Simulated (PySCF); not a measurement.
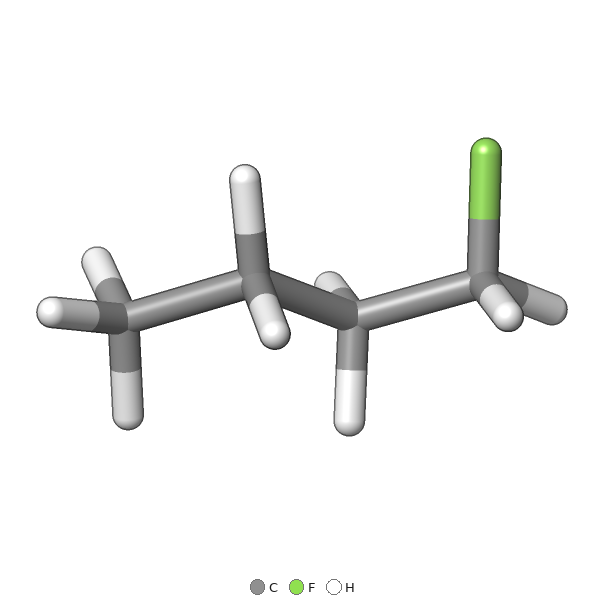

A stick model of a molecule. Every bond is drawn as one stick, whatever its order.

Geometry: a frame of a GFN2-xTB molecular-dynamics simulation, not a minimum.

What does the picture show?

The molecule is C₄H₉F. Its SMILES string is `CCCCF`. It has no ring. Among its groups: C–F bond. Coordination: 4 C tetrahedral.

The PBE0/pcSseg-1 NMR shielding run behind this (14 atoms in its input) took 29 s on one thread (processor not recorded).
